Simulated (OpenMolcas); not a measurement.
# A workflow on C3H6O (acetone)

We compute the energy (singlet C3H6O, HF/ANO-RCC-MB), then a single-point energy (singlet C3H6O, CASSCF(2,2)/ANO-RCC-VDZP), then a single-point energy (singlet C3H6O, CASPT2(2,2)/ANO-RCC-VDZP), then a single-point energy (singlet C3H6O, CASPT2(2,2)/ANO-RCC-VDZP) of C3H6O. 

The results are computed with OpenMolcas 26.06.

## 1. The structure to begin with

C3H6O has 10 atoms, charge 0, and is taken as a singlet. SMILES: `CC(C)=O`. The shape is that of a PBE0-D4/def2-TZVP optimisation.

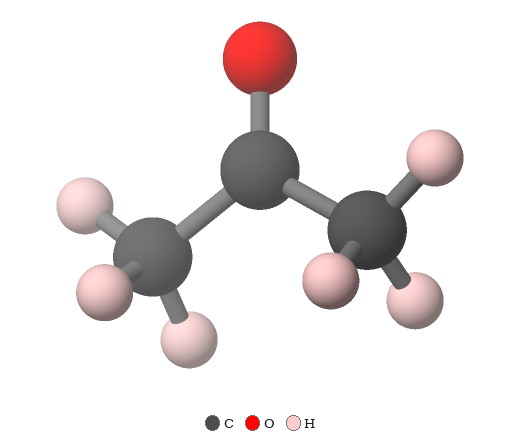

Viewed from a chosen angle; carbon dark grey, oxygen red, hydrogen pink.

## 2. A single-point energy at HF/ANO-RCC-MB (DKH2) (run 1)

step1.inp reads:

```
* C3H6O Hartree-Fock

&GATEWAY
  Coord
  10
  bohr
  C     -1.44280590     1.59436193    -1.14422917
  C      0.94108361     0.08825021    -0.75702429
  C      0.99229519    -1.63688077     1.50630069
  O      2.71175699     0.25473508    -2.18093292
  H     -3.09404858     0.35243392    -1.15518958
  H     -1.69791892     2.91169001     0.42896783
  H     -1.33754815     2.64448274    -2.90942234
  H     -0.44200694    -3.11067817     1.29181678
  H      2.84725035    -2.50502095     1.69281666
  H      0.52175338    -0.59337400     3.22651839
  Basis=ANO-RCC-MB
  Group=NoSym

&SEWARD

&SCF
  PrOrbitals=1 1
```

On the command line:

```console
$ export MOLCAS_MEM=1860
$ pymolcas step1.inp > step1.log
```

Log:

```text
--- Start Module: gateway ---
[...]
--- Stop Module: gateway /rc=_RC_ALL_IS_WELL_ ---
--- Start Module: seward ---
[...]
      Basis functions           26
--- Stop Module: seward /rc=_RC_ALL_IS_WELL_ ---
[...]
--- Start Module: scf ---
[...]
       Convergence after  11 Iterations
[...]
::    Total SCF energy                               -191.8273630589
[...]
      Total spin, S                                     0.0000000000
[...]
      Total electronic charge=   32.000000
      Total            charge=   -0.000000
[...]
      Dipole Moment (debye):
      Origin of the operator (angstrom)=    0.4197    0.0394   -0.3376
                   X= -2.3334E+00               Y= -2.1889E-01               Z=  1.8768E+00           Total=  3.0025E+00
      Quadrupole Moment (debye*angstrom):
[...]
--- Stop Module: scf /rc=_RC_ALL_IS_WELL_ ---
[...]
```

Wall time 5.1 s (1 thread of AMD EPYC 7B13 (Zen 3), shared host); peak memory 0.38 GiB.

## 3. A single-point energy at CASSCF(2,2)/ANO-RCC-VDZP (DKH2, RICD fitting) (run 2)

step2.inp reads:

```
&GATEWAY
Coord
10
bohr
C     -1.44280590     1.59436193    -1.14422917
C      0.94108361     0.08825021    -0.75702429
C      0.99229519    -1.63688077     1.50630069
O      2.71175699     0.25473508    -2.18093292
H     -3.09404858     0.35243392    -1.15518958
H     -1.69791892     2.91169001     0.42896783
H     -1.33754815     2.64448274    -2.90942234
H     -0.44200694    -3.11067817     1.29181678
H      2.84725035    -2.50502095     1.69281666
H      0.52175338    -0.59337400     3.22651839
Basis=ANO-RCC-MB
Group=NoSym
&SEWARD
&RASSCF
FileOrb=$CurrDir/step1.ScfOrb
Spin=1
Nactel=2 0 0
Inactive=15
Ras2=2
OrbListing=Nothing
>>> COPY $Project.RunFile RUNFIL1
>>> COPY $Project.RasOrb INPORB
&GATEWAY
Coord
10
bohr
C     -1.44280590     1.59436193    -1.14422917
C      0.94108361     0.08825021    -0.75702429
C      0.99229519    -1.63688077     1.50630069
O      2.71175699     0.25473508    -2.18093292
H     -3.09404858     0.35243392    -1.15518958
H     -1.69791892     2.91169001     0.42896783
H     -1.33754815     2.64448274    -2.90942234
H     -0.44200694    -3.11067817     1.29181678
H      2.84725035    -2.50502095     1.69281666
H      0.52175338    -0.59337400     3.22651839
Basis=ANO-RCC-VDZP
Group=NoSym
RICD
&SEWARD
>>> COPY $Project.RunFile RUNFIL2
&EXPBAS
&RASSCF
FileOrb=$Project.ExpOrb
Spin=1
Nactel=2 0 0
Inactive=15
Ras2=2
OrbListing=Nothing
OrbAppear=Compact
```

On the command line:

```console
$ export MOLCAS_MEM=1860
$ pymolcas step2.inp > step2.log
```

Log:

```text
--- Start Module: gateway ---
[...]
--- Stop Module: gateway /rc=_RC_ALL_IS_WELL_ ---
[...]
      Basis functions           26
[...]
      Number of active orbitals                  2
[...]
      Spin quantum number                      0.0
[...]
      Active orbitals                            2
[...]
      Number of CSFs                             3
[...]
      Number of root(s) required                 1
[...]
      Convergence after 21 iterations
[...]
      printout of CI-coefficients larger than  0.05 for root  1
      energy=    -191.866659
      conf/sym  11     Coeff  Weight
             1  20   0.97504 0.95070
             3  02  -0.22203 0.04930
      Natural orbitals and occupation numbers for root  1
      sym 1:   1.901402   0.098598
      ************************************************************************************************************************
      *                                                    Final results                                                     *
[...]
::    RASSCF root number  1 Total energy:   -191.86665891
[...]
      Basis functions           86
[...]
--- Start Module: expbas ---
[...]
--- Stop Module: expbas /rc=_RC_ALL_IS_WELL_ ---
--- Start Module: rasscf ---
[...]
      Convergence after 19 iterations
[...]
      Natural orbitals and occupation numbers for root  1
      sym 1:   1.930477   0.069523
      ************************************************************************************************************************
      *                                                    Final results                                                     *
[...]
::    RASSCF root number  1 Total energy:   -192.16202386
[...]
      Total electronic charge=   32.000000
      Total            charge=   -0.000000
[...]
      Dipole Moment (debye):
      Origin of the operator (angstrom)=    0.4197    0.0394   -0.3376
                   X= -2.3165E+00               Y= -2.1757E-01               Z=  1.8631E+00           Total=  2.9808E+00
      Quadrupole Moment (debye*angstrom):
[...]
--- Stop Module: rasscf /rc=_RC_ALL_IS_WELL_ ---
[...]
```

Wall time 11 s (1 thread of AMD EPYC 7B13 (Zen 3), shared host); peak memory 0.38 GiB.

Run 3 isn't shown in full; the table further down has it.

## 4. The distorted shape: the energy at CASPT2(2,2)/ANO-RCC-VDZP (DKH2, RICD fitting, ipea shift 0.25 Eh, pt2 variant SS) (run 4)

step4.inp reads:

```
>>> EXPORT MOLCAS_PRINT=2

&GATEWAY
 Coord
 10
 angstrom
 C       -0.861664       0.889642      -0.615370
 C        0.399836       0.092642      -0.410470
 C        0.426936      -0.820258       0.787230
 O        1.336836       0.180742      -1.163970
 H       -1.735464       0.232442      -0.621170
 H       -0.996664       1.586742       0.217130
 H       -0.805964       1.445342      -1.549470
 H       -0.332064      -1.600158       0.673730
 H        1.506700      -1.325600       0.895800
 H        0.177936      -0.268058       1.697530
 Basis=ANO-RCC-VDZP
 Group=NoSym
 RICD

&SEWARD

&RASSCF
 FileOrb=$CurrDir/step2.RasOrb
 Spin=1
 Nactel=2 0 0
 Inactive=15
 Ras2=2
 OrbListing=Nothing
 OrbAppear=Compact

&CASPT2
 Imaginary=0.2
```

On the command line:

```console
$ export MOLCAS_MEM=1860
$ pymolcas step4.inp > step4.log
```

Log:

```text
--- Start Module: gateway ---
[...]
--- Stop Module: gateway /rc=_RC_ALL_IS_WELL_ ---
[...]
      Basis functions           86
[...]
--- Start Module: rasscf ---
[...]
      Number of active orbitals                  2
[...]
      Spin quantum number                      0.0
[...]
      Active orbitals                            2
[...]
      Number of CSFs                             3
[...]
      Number of root(s) required                 1
[...]
      Convergence after  7 iterations
[...]
      printout of CI-coefficients larger than  0.05 for root  1
      energy=    -192.154755
      conf/sym  11     Coeff  Weight
             1  20   0.98239 0.96509
             3  02  -0.18684 0.03491
      Natural orbitals and occupation numbers for root  1
      sym 1:   1.930180   0.069820
      ************************************************************************************************************************
      *                                                    Final results                                                     *
[...]
::    RASSCF root number  1 Total energy:   -192.15475506
[...]
      Total electronic charge=   32.000000
      Total            charge=   -0.000000
[...]
      Dipole Moment (debye):
      Origin of the operator (angstrom)=    0.3232    0.0845   -0.3473
                   X= -2.3663E+00               Y= -1.7499E-01               Z=  1.8327E+00           Total=  2.9981E+00
      Quadrupole Moment (debye*angstrom):
[...]
--- Stop Module: rasscf /rc=_RC_ALL_IS_WELL_ ---
[...]
--- Start Module: caspt2 ---
[...]
      E2 (Variational):          -0.5783962155
      Total energy:            -192.7331512731
[...]
      Reference weight:           0.84463
[...]
::    CASPT2 Root  1     Total energy:   -192.73315127
[...]
--- Stop Module: caspt2 /rc=_RC_ALL_IS_WELL_ ---
[...]
```

Run time: 6.6 s. Hardware: 1 thread of AMD EPYC 7B13 (Zen 3), shared host; peak memory 0.08 GiB.

## 5. All runs side by side

```csv
run,level,integral approximation,active rule,partner,energy (Eh),dipole moment (D) of the reference,wall time
1,HF/ANO-RCC-MB (DKH2),none,–,base,-191.827363,3.00,5.1 s
2,"CASSCF(2,2)/ANO-RCC-VDZP (DKH2, RICD fitting)",RICD,frontier window,base,-192.162024,2.98,11 s
3,"CASPT2(2,2)/ANO-RCC-VDZP (DKH2, RICD fitting, ipea shift 0.25 Eh, pt2 variant SS)",RICD,frontier window,base,-192.739114,2.98,6 s
4,"CASPT2(2,2)/ANO-RCC-VDZP (DKH2, RICD fitting, ipea shift 0.25 Eh, pt2 variant SS)",RICD,frontier window,C3–H9 1.20 Å,-192.733151,3.00,6.6 s
```

## 6. What came out

| quantity | value |
| --- | --- |
| distorted shape: total energy | -192.73315 Eh |
| distorted shape: dipole moment (CASSCF density) | 3.00 D |
| energy change with the C3–H9 bond stretched from 1.088 to 1.197 Å | 0.162 eV |

In words: With the C3–H9 bond stretched from 1.088 to 1.197 Å the energy rises by 0.16 eV (3.7 kcal/mol). The first shape isn't relaxed at this level, so the change isn't measured from a minimum. In run 1 the basis is minimal, so the values are rough. All runs together took 29 s, the longest 11 s.
